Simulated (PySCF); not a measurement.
# C2H14Si4: what the fields show

The calculation's input:

```
{"job": {"kind": "uv", "xc": "CAM-B3LYP", "basis": "def2-SVPD", "nstates": 8, "ntriplets": 3}, "charge": 0, "multiplicity": 1}
C     -1.598722    -1.882561     0.120774
C     -1.081946    -0.900527    -0.921187
Si    -0.820543     0.864543    -0.220739
Si    -0.042810     2.225674    -1.931479
Si     0.564883     0.688908     1.650532
Si     2.407251    -0.684344     1.366628
H     -1.780959    -2.862766    -0.318581
H     -0.878451    -2.003095     0.928780
H     -2.532403    -1.525952     0.551064
H     -0.142175    -1.278196    -1.330896
H     -1.786908    -0.865897    -1.753896
H     -2.180706     1.302101     0.171894
H     -0.966948     2.424979    -3.050872
H      1.192575     1.697822    -2.519644
H      0.279088     3.561208    -1.423533
H     -0.189718     0.263064     2.842574
H      1.011987     2.045319     2.015274
H      3.268200    -0.815728     2.543611
H      2.013914    -2.048307     0.998328
H      3.259244    -0.195567     0.278330
```

Run with:

```sh
OMP_NUM_THREADS=1 python probes_run.py task.json out
```

Geometry: GFN2-xTB.

All numbers below come from PySCF, CAM-B3LYP/def2-SVPD, SCF density, gas phase.

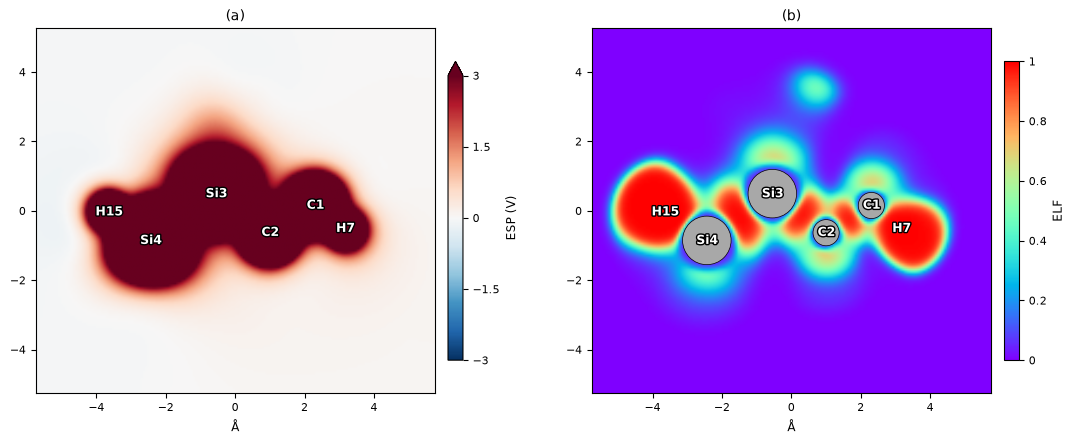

Figure 1. (a) molecular electrostatic potential; (b) ELF on the plane of atoms C2, C1 and H7. Grey discs cover the atomic cores in the ELF map.

Interpret the plot.

Answer.
- Atoms in the plane: C, Si and H.
- C–C (1.52 Å): the ELF peaks at about 0.95 between the atoms; a covalent bond.
- C–Si (1.92 Å): the ELF peaks at about 0.95 between the atoms; a covalent bond.
- Si–Si (2.32 Å): the ELF peaks at about 1 between the atoms: a covalent bond.
- C–H (1.09 Å): the ELF climbs to about 1 towards the hydrogen, as it does in any bond to H; a covalent bond by its length.
- Si–H (1.46 Å): the ELF climbs to about 1 towards the hydrogen.
- The potential has no marked negative region in this plane.

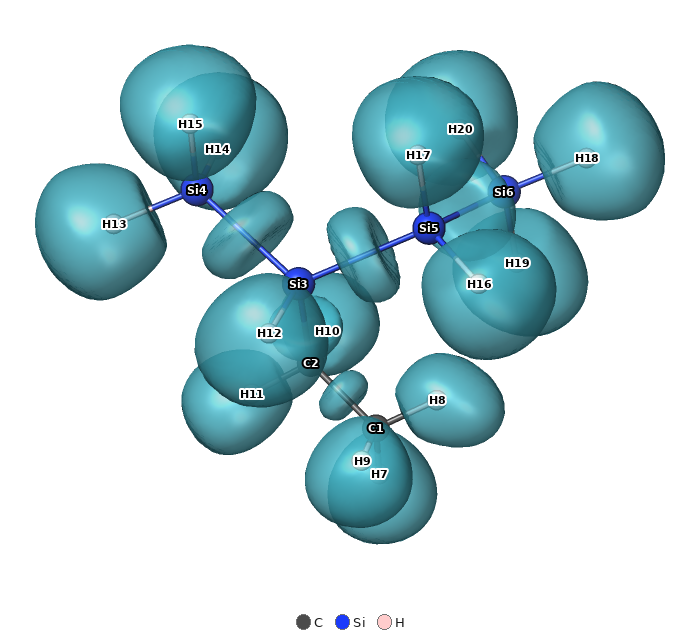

Figure 2. Isosurface of the ELF at 0.8 (cyan), seen across its widest extent. Core shells and regions of very low density are left out.

Describe the localisation domains.

Answer. At this value the surface marks out one region between bonded C–C atoms (shared pairs), one region between bonded C–Si atoms (shared pairs), three regions between bonded Si–Si atoms (shared pairs) and 14 regions around hydrogen nuclei.

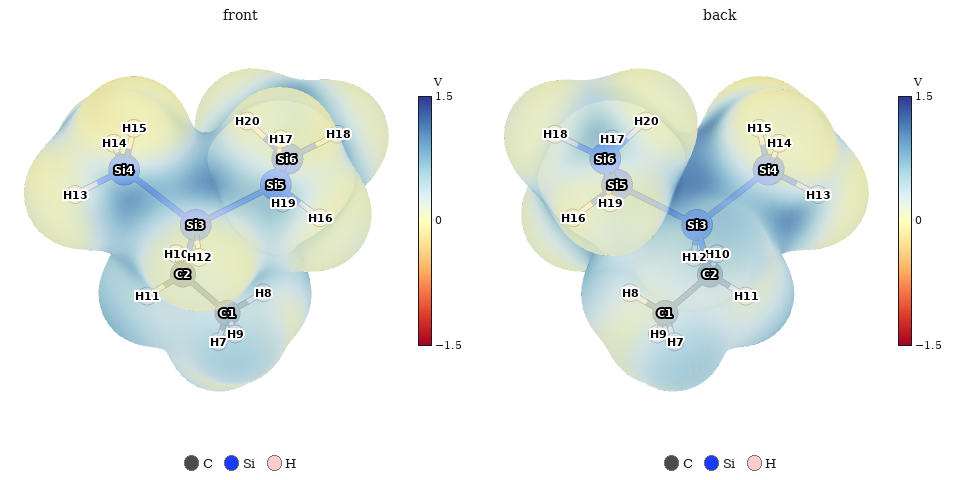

Figure 3. The electrostatic potential painted on the density surface at 0.002 e/bohr³, seen from the front and from behind; the colour scale runs from red (negative) to blue (positive).

Which sites attract a positive test charge, and which a negative one?

Answer. A positive charge is drawn to the negative regions and a negative charge to the positive ones. The most negative region (about −0.1 V) lies over H14 and H15, the most positive (about +1.1 V) over Si3, Si4, Si5 and Si6.

How polar is the molecule by this calculation?

Answer. Its dipole moment is 0.82 D.

The TDDFT CAM-B3LYP/def2-SVPD run behind this (20 atoms in its input) took 2.4 min (wall time) on one thread of Arm Neoverse N1, with a peak memory of 1.1 GiB. The host was shared with other jobs.
